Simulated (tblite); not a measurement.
Geometry relaxation of C$_{5}$H$_{10}$Br (part 1 of 4)

C$_{5}$H$_{10}$Br, multiplicity 2, computed with GFN2-xTB geometry optimisation, gas phase (tblite 0.8.0).

It belongs to a series of runs on one base structure; here: H added to sp2 C.

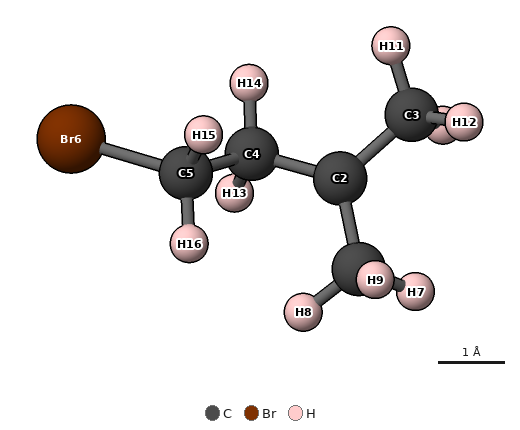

The structure as given in the input (ball-and-stick view, seen at a tilt; atoms are numbered from 1 in the order of the input). Bond lengths as drawn: Br–C 1.94 Å, C–C 1.46 to 1.53 Å and C–H 1.09 to 1.14 Å.

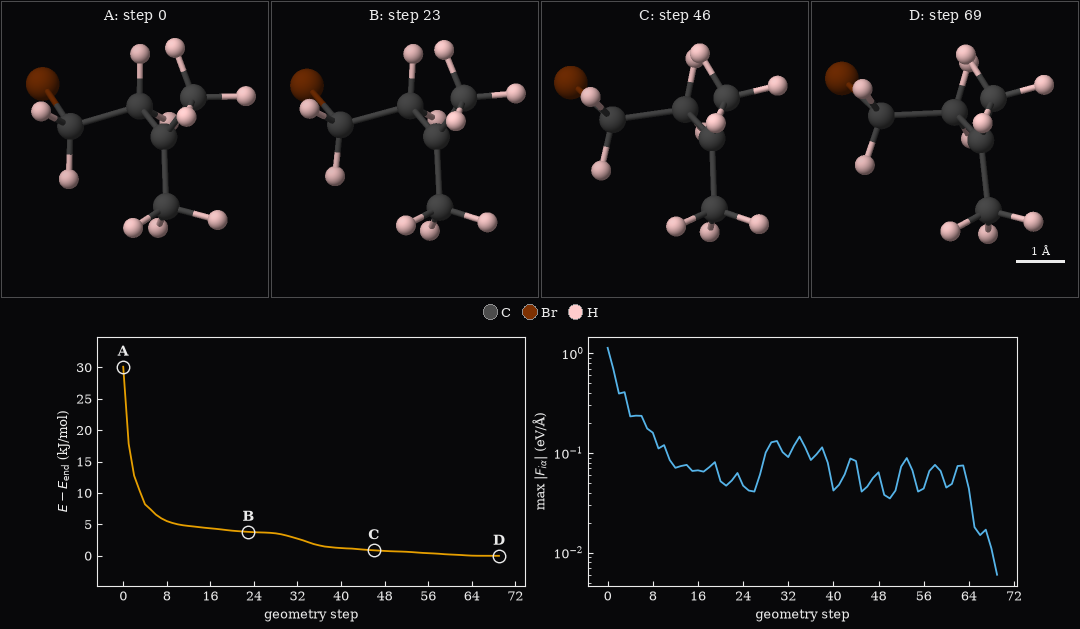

Frames of the relaxation (ball-and-stick view, seen at a tilt) above the curves, on which the letters mark them (steps are counted from 0).

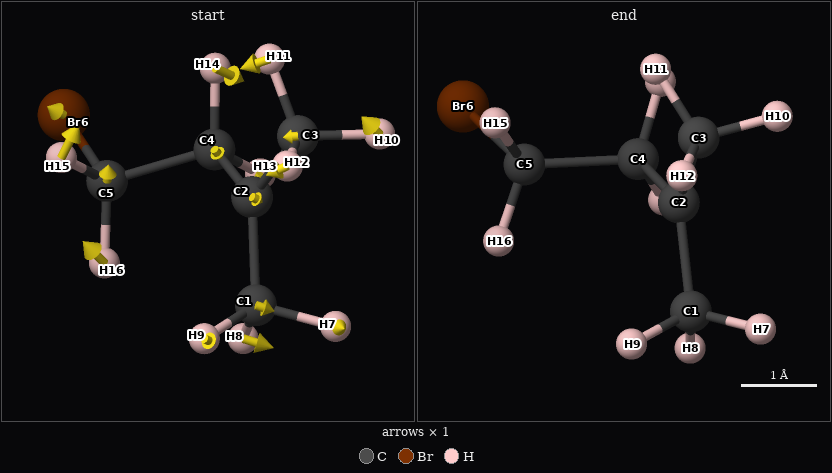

Before (left) and after (right) the relaxation, at one scale (ball-and-stick view, seen at a tilt). The yellow arrows give the displacements, at true length. Over 69 geometry steps the energy falls by 30.1 kJ/mol. The largest force component goes from 1.1 to 0.006 eV/Å. H14 moves most after the best rigid fit: 0.57 Å. Largest moves by element: H 0.57 Å, Br 0.32 Å, C 0.28 Å. Distances before and after: C1–H7 1.137 → 1.092 Å, C3–H12 1.129 → 1.090 Å, C1–H8 1.121 → 1.088 Å, C5–Br6 1.942 → 1.968 Å. Among the angles that change: Br6–C5–H16 112.2° → 106.0°, H7–C1–H8 103.9° → 108.8°, C4–C5–Br6 107.5° → 111.9°. (Atoms are counted from 1 in the order of the input.)

The input that produced these results follows, with the program's output.

Input:
```
{"job": {"kind": "relax", "xc": "GFN2-xTB", "basis": "xTB"}, "charge": 0, "multiplicity": 2}
C     -0.841500     1.383000    -0.119900
C     -0.541700    -0.038100     0.022700
C     -1.557900    -0.958400     0.550500
C      0.705500    -0.575300    -0.529200
C      1.910600     0.110500     0.113700
Br     3.510500    -0.656000    -0.677500
H     -1.854700     1.463100    -0.629900
H     -0.134900     1.854500    -0.851100
H     -0.856200     1.956800     0.844800
H     -2.257500    -1.191700    -0.292500
H     -1.151100    -1.905000     0.953600
H     -2.166800    -0.533900     1.400800
H      0.721500    -0.369000    -1.608600
H      0.779500    -1.650800    -0.314500
H      1.889600    -0.082000     1.190000
H      1.837400     1.201400    -0.064400
```

The first line tells a small driver script what to run in tblite; the rest is the geometry in Å.

Launch command:
```bash
OMP_NUM_THREADS=1 python <driver script> task.json out
```

The program's output:
```
step      E/eV     max force
  0    -539.11282    1.767
  1    -539.23993    0.746
  2    -539.29243    0.473
  3    -539.31700    0.458
  4    -539.33979    0.290
  5    -539.34797    0.243
  6    -539.35682    0.256
  7    -539.36297    0.203
  8    -539.36748    0.163
  9    -539.37050    0.115
 10    -539.37282    0.123
 11    -539.37442    0.089
 12    -539.37553    0.075
 13    -539.37648    0.077
 14    -539.37753    0.094
 15    -539.37854    0.084
 16    -539.37942    0.086
 17    -539.38026    0.074
 18    -539.38125    0.089
 19    -539.38235    0.091
 20    -539.38333    0.061
 21    -539.38406    0.063
 22    -539.38469    0.063
 23    -539.38532    0.065
 24    -539.38583    0.052
 25    -539.38615    0.046
 26    -539.38642    0.044
 27    -539.38686    0.061
 28    -539.38771    0.101
 29    -539.38922    0.130
 30    -539.39137    0.144
 31    -539.39388    0.117
 32    -539.39650    0.110
 33    -539.39922    0.122
 34    -539.40240    0.149
 35    -539.40542    0.116
 36    -539.40762    0.111
 37    -539.40947    0.116
 38    -539.41043    0.117
 39    -539.41137    0.085
 40    -539.41198    0.058
 41    -539.41255    0.048
 42    -539.41288    0.061
 43    -539.41368    0.090
 44    -539.41444    0.088
 45    -539.41516    0.052
 46    -539.41569    0.058
 47    -539.41621    0.058
 48    -539.41674    0.066
 49    -539.41720    0.044
 50    -539.41751    0.047
 51    -539.41777    0.048
 52    -539.41812    0.075
 53    -539.41867    0.095
 54    -539.41936    0.082
 55    -539.42000    0.051
 56    -539.42045    0.051
 57    -539.42087    0.067
 58    -539.42141    0.077
 59    -539.42213    0.069
 60    -539.42261    0.057
 61    -539.42301    0.050
 62    -539.42346    0.079
 63    -539.42405    0.085
 64    -539.42452    0.055
 65    -539.42469    0.023
 66    -539.42473    0.021
 67    -539.42476    0.018
 68    -539.42479    0.012
 69    -539.42482    0.008
```

Trajectory as extended XYZ (Å, eV, eV/Å), 50 of the 70 frames kept, from step=0 to step=69:
```
16
Properties=species:S:1:pos:R:3:forces:R:3 step=0 energy=-539.11282
C    -0.8415    1.3830   -0.1199   -0.7380   1.1360  -1.1340
C    -0.5417   -0.0381    0.0227    0.1120  -0.3310   0.7290
C    -1.5579   -0.9584    0.5505   -1.1100  -0.3960   0.7170
C     0.7055   -0.5753   -0.5292    0.1640  -0.2440   0.0090
C     1.9106    0.1105    0.1137   -0.6140   0.3580   0.0050
Br    3.5105   -0.6560   -0.6775    0.2570   0.2510   0.1410
H    -1.8547    1.4631   -0.6299    0.7650   0.2350   0.8320
H    -0.1349    1.8545   -0.8511   -0.4500  -0.1640   0.8430
H    -0.8562    1.9568    0.8448   -0.0660  -0.4130  -0.8540
H    -2.2575   -1.1917   -0.2925    0.1740  -0.1020   0.7050
H    -1.1511   -1.9050    0.9536   -0.0410   0.4250  -0.4870
H    -2.1668   -0.5339    1.4008    0.4820  -0.1040  -0.9580
H     0.7215   -0.3690   -1.6086    0.2550  -0.3050  -0.0650
H     0.7795   -1.6508   -0.3145   -0.0540   0.1890  -0.3980
H     1.8896   -0.0820    1.1900    0.3350   0.0260  -0.1290
H     1.8374    1.2014   -0.0644    0.5280  -0.5630   0.0420
16
Properties=species:S:1:pos:R:3:forces:R:3 step=1 energy=-539.23993
C    -0.8521    1.3992   -0.1361   -0.2490   0.0150  -0.2770
C    -0.5401   -0.0428    0.0331   -0.1770   0.1250   0.5410
C    -1.5738   -0.9641    0.5607   -0.2730  -0.1080   0.1060
C     0.7078   -0.5788   -0.5290   -0.0910   0.0070  -0.0080
C     1.9019    0.1156    0.1138   -0.3140  -0.0590   0.0480
Br    3.5142   -0.6524   -0.6755    0.2080   0.2640   0.1510
H    -1.8437    1.4664   -0.6180    0.1580   0.2800   0.4340
H    -0.1413    1.8521   -0.8391   -0.1390   0.0820   0.3910
H    -0.8572    1.9510    0.8325   -0.0840  -0.2510  -0.6980
H    -2.2550   -1.1932   -0.2824   -0.0260  -0.1510   0.4850
H    -1.1517   -1.8989    0.9467   -0.0130   0.1590  -0.3020
H    -2.1599   -0.5354    1.3871    0.0850   0.0940  -0.4040
H     0.7252   -0.3734   -1.6095    0.2100  -0.2790  -0.0340
H     0.7788   -1.6481   -0.3201   -0.0030  -0.0140  -0.3210
H     1.8944   -0.0816    1.1882    0.2810   0.0340  -0.0890
H     1.8449    1.1934   -0.0638    0.4280  -0.1980  -0.0220
16
Properties=species:S:1:pos:R:3:forces:R:3 step=3 energy=-539.31700
C    -0.8619    1.3997   -0.1486    0.0870  -0.3720   0.1150
C    -0.5453   -0.0399    0.0576    0.0190   0.0270   0.0080
C    -1.5848   -0.9683    0.5655    0.2240   0.1320  -0.1020
C     0.7008   -0.5786   -0.5281   -0.1780   0.0130   0.0220
C     1.8881    0.1126    0.1151    0.1100  -0.1530  -0.0180
Br    3.5250   -0.6384   -0.6674    0.1280   0.2040   0.1270
H    -1.8413    1.4813   -0.5984   -0.4080   0.2070  -0.0100
H    -0.1471    1.8568   -0.8207    0.1130   0.1480  -0.0340
H    -0.8618    1.9403    0.8002   -0.0840   0.1070  -0.0340
H    -2.2589   -1.2019   -0.2602   -0.2680  -0.1790   0.0370
H    -1.1515   -1.8925    0.9320    0.0650  -0.1240  -0.0530
H    -2.1581   -0.5291    1.3697   -0.2290   0.1970   0.1190
H     0.7354   -0.3875   -1.6113    0.0550  -0.1430   0.0070
H     0.7781   -1.6488   -0.3368   -0.0350  -0.0730  -0.1850
H     1.9087   -0.0803    1.1850    0.1540  -0.0130   0.0510
H     1.8671    1.1838   -0.0651    0.2480   0.0210  -0.0500
16
Properties=species:S:1:pos:R:3:forces:R:3 step=4 energy=-539.33979
C    -0.8638    1.3905   -0.1516   -0.0570  -0.0360  -0.0100
C    -0.5460   -0.0391    0.0680    0.0450  -0.0600  -0.2030
C    -1.5837   -0.9664    0.5654    0.0190   0.0560   0.0170
C     0.6927   -0.5786   -0.5269    0.0880  -0.0710  -0.0320
C     1.8854    0.1075    0.1149    0.2130  -0.0500  -0.0060
Br    3.5334   -0.6265   -0.6602    0.1110   0.1290   0.0850
H    -1.8522    1.4936   -0.5902   -0.2330   0.0840  -0.0380
H    -0.1464    1.8628   -0.8135    0.0600   0.0370  -0.0790
H    -0.8663    1.9391    0.7859   -0.0650   0.1810   0.2170
H    -2.2685   -1.2109   -0.2497   -0.2030  -0.1110  -0.0250
H    -1.1495   -1.8934    0.9241    0.0480  -0.0980   0.0270
H    -2.1639   -0.5208    1.3655   -0.1450   0.1010   0.1040
H     0.7413   -0.3977   -1.6119   -0.0310  -0.0470   0.0210
H     0.7767   -1.6509   -0.3494   -0.0680  -0.0750  -0.0920
H     1.9194   -0.0803    1.1854    0.0830  -0.0310   0.0500
H     1.8839    1.1799   -0.0671    0.1380  -0.0070  -0.0360
16
Properties=species:S:1:pos:R:3:forces:R:3 step=6 energy=-539.35682
C    -0.8699    1.3870   -0.1545   -0.1000   0.2360   0.0040
C    -0.5460   -0.0414    0.0645   -0.0940  -0.0120  -0.2150
C    -1.5854   -0.9645    0.5669   -0.1460  -0.0670   0.0310
C     0.6938   -0.5823   -0.5277    0.1750  -0.0370  -0.0070
C     1.8943    0.1016    0.1148    0.1180   0.0130   0.0150
Br    3.5470   -0.6107   -0.6503    0.1580   0.0270   0.0250
H    -1.8697    1.5067   -0.5849    0.0550  -0.0240   0.0060
H    -0.1449    1.8680   -0.8112   -0.0990  -0.0600  -0.0200
H    -0.8733    1.9461    0.7846   -0.0360   0.0320   0.1000
H    -2.2850   -1.2230   -0.2409   -0.0340  -0.0120   0.0640
H    -1.1464   -1.8971    0.9195   -0.0410   0.0570   0.0580
H    -2.1741   -0.5102    1.3659    0.0430  -0.0310  -0.0250
H     0.7441   -0.4074   -1.6118   -0.0270   0.0310  -0.0260
H     0.7718   -1.6572   -0.3636   -0.0440  -0.0700  -0.0010
H     1.9320   -0.0820    1.1877    0.0350  -0.0310  -0.0010
H     1.9040    1.1754   -0.0703    0.0350  -0.0530  -0.0060
16
Properties=species:S:1:pos:R:3:forces:R:3 step=7 energy=-539.36297
C    -0.8743    1.3903   -0.1546   -0.0630   0.1680   0.0240
C    -0.5483   -0.0425    0.0570   -0.1300   0.0220  -0.1550
C    -1.5886   -0.9649    0.5677   -0.1060  -0.0500  -0.0110
C     0.6985   -0.5847   -0.5282    0.0740   0.0060   0.0090
C     1.9016    0.0991    0.1152    0.0330   0.0040   0.0130
Br    3.5564   -0.6037   -0.6457    0.1760  -0.0120   0.0040
H    -1.8766    1.5115   -0.5833    0.1210  -0.0340   0.0190
H    -0.1462    1.8688   -0.8115   -0.1410  -0.0510   0.0020
H    -0.8770    1.9504    0.7875   -0.0210  -0.0380   0.0210
H    -2.2930   -1.2283   -0.2364    0.0060   0.0090   0.0830
H    -1.1460   -1.8978    0.9194   -0.0700   0.1020   0.0650
H    -2.1779   -0.5064    1.3664    0.0990  -0.0620  -0.0590
H     0.7444   -0.4105   -1.6124    0.0100   0.0470  -0.0310
H     0.7687   -1.6617   -0.3692   -0.0160  -0.0300   0.0290
H     1.9379   -0.0835    1.1888    0.0280  -0.0280  -0.0180
H     1.9128    1.1728   -0.0719    0.0020  -0.0510   0.0070
16
Properties=species:S:1:pos:R:3:forces:R:3 step=8 energy=-539.36748
C    -0.8784    1.3949   -0.1539   -0.0130   0.0290   0.0350
C    -0.5523   -0.0428    0.0479   -0.1060   0.0290  -0.0840
C    -1.5923   -0.9657    0.5676   -0.0230  -0.0010  -0.0510
C     0.7030   -0.5863   -0.5285   -0.0450   0.0340   0.0050
C     1.9081    0.0971    0.1156   -0.0340  -0.0200   0.0000
Br    3.5668   -0.5986   -0.6421    0.1600  -0.0300   0.0000
H    -1.8801    1.5144   -0.5822    0.1040  -0.0190   0.0170
H    -0.1496    1.8687   -0.8122   -0.1340  -0.0110   0.0030
H    -0.8803    1.9532    0.7908   -0.0080  -0.0750  -0.0220
H    -2.2993   -1.2322   -0.2319    0.0000   0.0050   0.0650
H    -1.1470   -1.8967    0.9209   -0.0710   0.1030   0.0650
H    -2.1791   -0.5046    1.3662    0.1050  -0.0540  -0.0520
H     0.7447   -0.4118   -1.6132    0.0460   0.0460  -0.0150
H     0.7660   -1.6656   -0.3727    0.0050   0.0250   0.0420
H     1.9428   -0.0852    1.1894    0.0280  -0.0260  -0.0220
H     1.9193    1.1701   -0.0730   -0.0140  -0.0360   0.0140
16
Properties=species:S:1:pos:R:3:forces:R:3 step=10 energy=-539.37282
C    -0.8832    1.3995   -0.1515    0.0280  -0.1200   0.0060
C    -0.5608   -0.0424    0.0334    0.0190  -0.0080   0.0020
C    -1.5963   -0.9656    0.5647    0.0590   0.0470  -0.0500
C     0.7048   -0.5864   -0.5291   -0.0870   0.0310  -0.0270
C     1.9136    0.0934    0.1157   -0.0490  -0.0390  -0.0210
Br    3.5861   -0.5946   -0.6378    0.0430  -0.0190   0.0220
H    -1.8801    1.5170   -0.5806   -0.0320   0.0150  -0.0050
H    -0.1597    1.8689   -0.8136   -0.0430   0.0620  -0.0220
H    -0.8842    1.9528    0.7945    0.0090  -0.0720  -0.0020
H    -2.3074   -1.2368   -0.2247   -0.0500  -0.0210  -0.0100
H    -1.1513   -1.8907    0.9264   -0.0120   0.0300   0.0480
H    -2.1756   -0.5046    1.3643    0.0380   0.0260   0.0170
H     0.7478   -0.4107   -1.6145    0.0690   0.0310   0.0080
H     0.7633   -1.6676   -0.3743    0.0040   0.0790   0.0380
H     1.9498   -0.0888    1.1890    0.0210  -0.0330  -0.0170
H     1.9257    1.1655   -0.0734   -0.0180  -0.0100   0.0150
16
Properties=species:S:1:pos:R:3:forces:R:3 step=11 energy=-539.37442
C    -0.8842    1.3986   -0.1509    0.0110  -0.0850  -0.0230
C    -0.5633   -0.0425    0.0289    0.0530  -0.0220   0.0120
C    -1.5966   -0.9646    0.5627    0.0350   0.0280  -0.0180
C     0.7033   -0.5856   -0.5300   -0.0250   0.0150  -0.0340
C     1.9138    0.0915    0.1152   -0.0180  -0.0230  -0.0170
Br    3.5936   -0.5939   -0.6360   -0.0180  -0.0090   0.0310
H    -1.8802    1.5180   -0.5800   -0.0690   0.0130  -0.0050
H    -0.1645    1.8703   -0.8142   -0.0080   0.0670  -0.0250
H    -0.8851    1.9504    0.7953    0.0130  -0.0650   0.0170
H    -2.3109   -1.2386   -0.2224   -0.0480  -0.0210  -0.0250
H    -1.1532   -1.8876    0.9294    0.0150  -0.0010   0.0330
H    -2.1730   -0.5043    1.3637    0.0120   0.0590   0.0320
H     0.7507   -0.4095   -1.6148    0.0590   0.0250  -0.0030
H     0.7625   -1.6661   -0.3736   -0.0060   0.0600   0.0280
H     1.9525   -0.0908    1.1884    0.0100  -0.0380  -0.0160
H     1.9271    1.1635   -0.0731   -0.0170  -0.0050   0.0120
16
Properties=species:S:1:pos:R:3:forces:R:3 step=13 energy=-539.37648
C    -0.8858    1.3951   -0.1520   -0.0310   0.0420  -0.0490
C    -0.5640   -0.0436    0.0241    0.0250  -0.0110  -0.0100
C    -1.5965   -0.9629    0.5601   -0.0280  -0.0190   0.0370
C     0.7016   -0.5841   -0.5327    0.0740  -0.0070  -0.0200
C     1.9134    0.0883    0.1140    0.0350   0.0160   0.0070
Br    3.6014   -0.5935   -0.6319   -0.0680  -0.0040   0.0270
H    -1.8834    1.5198   -0.5789   -0.0470  -0.0130   0.0130
H    -0.1711    1.8754   -0.8159    0.0020   0.0340  -0.0070
H    -0.8856    1.9435    0.7965    0.0130  -0.0600   0.0150
H    -2.3172   -1.2417   -0.2200    0.0030   0.0020   0.0060
H    -1.1546   -1.8837    0.9344    0.0260  -0.0140   0.0040
H    -2.1688   -0.5004    1.3639    0.0060   0.0680   0.0050
H     0.7573   -0.4067   -1.6159    0.0300   0.0160  -0.0330
H     0.7611   -1.6618   -0.3718   -0.0110  -0.0140   0.0020
H     1.9563   -0.0954    1.1865   -0.0150  -0.0390  -0.0070
H     1.9282    1.1606   -0.0720   -0.0140   0.0030   0.0110
16
Properties=species:S:1:pos:R:3:forces:R:3 step=14 energy=-539.37753
C    -0.8873    1.3937   -0.1539   -0.0390   0.0760  -0.0390
C    -0.5634   -0.0445    0.0214   -0.0100   0.0050  -0.0330
C    -1.5969   -0.9623    0.5596   -0.0300  -0.0220   0.0460
C     0.7024   -0.5833   -0.5348    0.0760  -0.0110  -0.0050
C     1.9141    0.0870    0.1135    0.0420   0.0270   0.0190
Br    3.6035   -0.5934   -0.6289   -0.0630  -0.0080   0.0130
H    -1.8868    1.5204   -0.5780   -0.0180  -0.0270   0.0230
H    -0.1743    1.8794   -0.8171   -0.0090   0.0100   0.0040
H    -0.8855    1.9379    0.7976    0.0090  -0.0520   0.0020
H    -2.3205   -1.2434   -0.2187    0.0370   0.0160   0.0340
H    -1.1545   -1.8821    0.9372    0.0160  -0.0060  -0.0080
H    -2.1665   -0.4962    1.3643    0.0120   0.0540  -0.0190
H     0.7619   -0.4048   -1.6174    0.0170   0.0060  -0.0370
H     0.7601   -1.6598   -0.3706   -0.0030  -0.0480  -0.0180
H     1.9579   -0.0990    1.1853   -0.0280  -0.0330   0.0050
H     1.9284    1.1592   -0.0710   -0.0090   0.0130   0.0140
16
Properties=species:S:1:pos:R:3:forces:R:3 step=15 energy=-539.37854
C    -0.8893    1.3933   -0.1564   -0.0310   0.0660  -0.0160
C    -0.5630   -0.0452    0.0180   -0.0340   0.0170  -0.0560
C    -1.5974   -0.9618    0.5597   -0.0060  -0.0060   0.0370
C     0.7045   -0.5827   -0.5370    0.0420  -0.0120   0.0060
C     1.9156    0.0860    0.1134    0.0250   0.0270   0.0280
Br    3.6043   -0.5935   -0.6257   -0.0410  -0.0150  -0.0050
H    -1.8909    1.5206   -0.5768    0.0040  -0.0320   0.0270
H    -0.1778    1.8837   -0.8183   -0.0210  -0.0080   0.0110
H    -0.8851    1.9313    0.7989    0.0020  -0.0340  -0.0100
H    -2.3233   -1.2448   -0.2169    0.0580   0.0250   0.0550
H    -1.1541   -1.8807    0.9400    0.0040   0.0050  -0.0150
H    -2.1640   -0.4908    1.3646    0.0170   0.0360  -0.0360
H     0.7669   -0.4026   -1.6195    0.0080  -0.0090  -0.0250
H     0.7591   -1.6586   -0.3698    0.0110  -0.0610  -0.0390
H     1.9589   -0.1034    1.1843   -0.0360  -0.0220   0.0200
H     1.9282    1.1582   -0.0698   -0.0010   0.0220   0.0190
16
Properties=species:S:1:pos:R:3:forces:R:3 step=17 energy=-539.38026
C    -0.8937    1.3944   -0.1607    0.0080  -0.0310   0.0230
C    -0.5638   -0.0457    0.0086   -0.0200   0.0050  -0.0640
C    -1.5970   -0.9605    0.5614    0.0600   0.0400  -0.0050
C     0.7090   -0.5824   -0.5405   -0.0440  -0.0080   0.0020
C     1.9187    0.0855    0.1147   -0.0420   0.0000   0.0260
Br    3.6036   -0.5949   -0.6210    0.0070  -0.0200  -0.0270
H    -1.8978    1.5191   -0.5738    0.0030  -0.0150   0.0150
H    -0.1846    1.8905   -0.8204   -0.0280  -0.0090   0.0000
H    -0.8845    1.9192    0.8010   -0.0110   0.0130  -0.0070
H    -2.3249   -1.2458   -0.2113    0.0390   0.0160   0.0430
H    -1.1533   -1.8782    0.9441    0.0000   0.0190  -0.0060
H    -2.1591   -0.4799    1.3634    0.0150   0.0150  -0.0240
H     0.7755   -0.3998   -1.6237    0.0040  -0.0320   0.0180
H     0.7583   -1.6593   -0.3708    0.0300  -0.0200  -0.0650
H     1.9582   -0.1116    1.1840   -0.0360   0.0060   0.0360
H     1.9278    1.1582   -0.0665    0.0140   0.0200   0.0340
```

Timing: the GFN2-xTB geometry optimisation behind this (16 atoms in its input) needed 0.4 s of wall time on one thread of Arm Neoverse V1, with a peak memory of 0.17 GiB. The host was shared with other jobs.
